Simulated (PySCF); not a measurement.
# CH₅F₄PSi₂: what the fields show

```xyz
13

F     2.7345    0.3634    0.2554
C     1.7100   -0.5315    0.0207
Si    0.0708    0.2584    0.6583
P    -0.0970    2.1596   -0.5210
Si   -1.6619   -1.1837    0.2897
F    -1.6133   -2.5572    1.0881
F    -3.0653   -0.5808    0.7281
F    -1.9399   -1.6793   -1.1944
H     1.7086   -0.7178   -1.0569
H     1.9839   -1.4552    0.5353
H     0.2588    0.3973    2.1187
H     0.9606    2.7801    0.1265
H    -1.0540    2.7473    0.2979
```

Geometry: GFN2-xTB.

All numbers below come from PBE0/pcSseg-1, SCF density, gas phase, non-relativistic in PySCF.

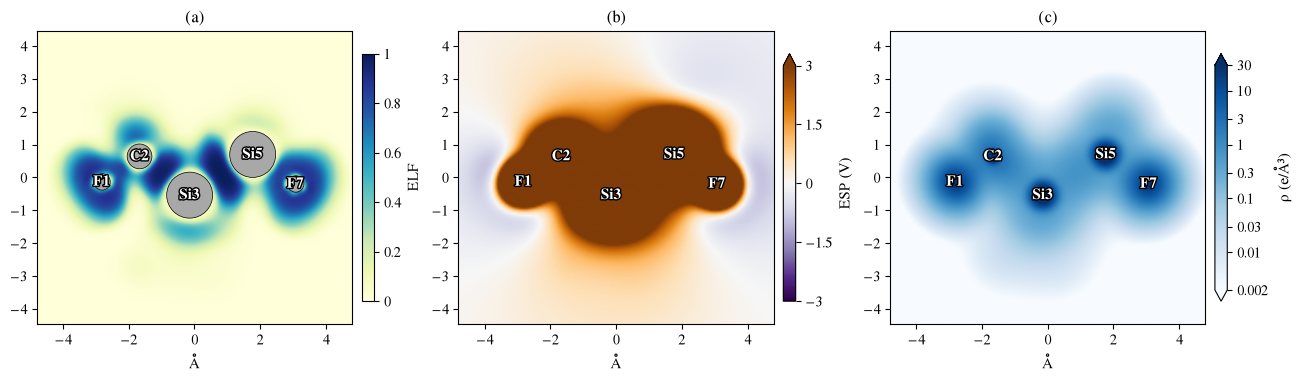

Figure 1. (a) ELF; (b) molecular electrostatic potential; (c) electron density on the plane of atoms F1, C2 and Si3. Grey discs cover the atomic cores in the ELF map.

Q: Interpret the plot.

A: The plane passes through F, C and Si nuclei.
C–F (1.38 Å): ρ is about 2.1 e/Å³ halfway, with its minimum of 1.6 e/Å³ about 0.5 Å from C; the ELF peaks at about 0.80 between the atoms (a shared but strongly polarised pair).
Si–F (1.59 Å): the density is about 1.1 e/Å³ at the midpoint; the ELF peaks at about 0.85 in the valence shell of F, 0.6 Å from its nucleus, and is about 0.45 at the midpoint.
C–Si (1.93 Å): ρ is about 0.91 e/Å³ halfway; the ELF peaks at about 1 between the atoms (a covalent bond).
Si–Si (2.28 Å): the density is about 0.73 e/Å³ at the midpoint; the ELF peaks at about 1 between the atoms, as expected for a covalent bond.
The ELF also peaks beside F7 and F1, away from the bonds: lone-pair regions.
In this plane, outside the dense part of the molecule, the potential is most negative (−0.9 V) near F7.

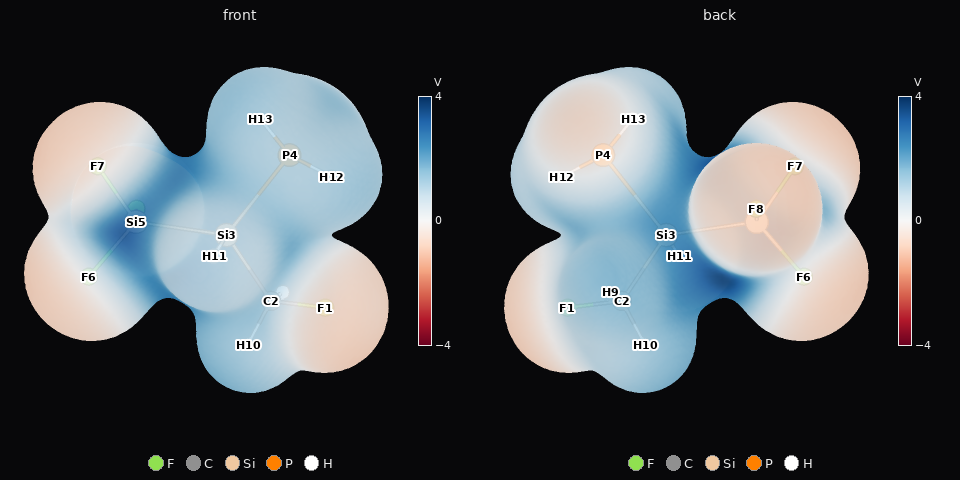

Figure 2. The electrostatic potential painted on the density surface at 0.004 e/bohr³, seen from the front and from behind; the colour scale runs from red (negative) to blue (positive).

Q: Which sites attract a positive test charge, and which a negative one?

A: A positive charge is drawn to the negative regions and a negative charge to the positive ones. The most negative region (about −0.9 V) lies over F1, F6, F7 and F8, the most positive (about +3.3 V) over Si5.

Q: How polar is the molecule by this calculation?

A: Its dipole moment is 2.02 D.

Timing: the PBE0/pcSseg-1 NMR shielding run behind this (13 atoms in its input) took 61 s on one thread of Intel Xeon at 2.7 GHz, with a peak memory of 0.77 GiB. The host was shared with other jobs.
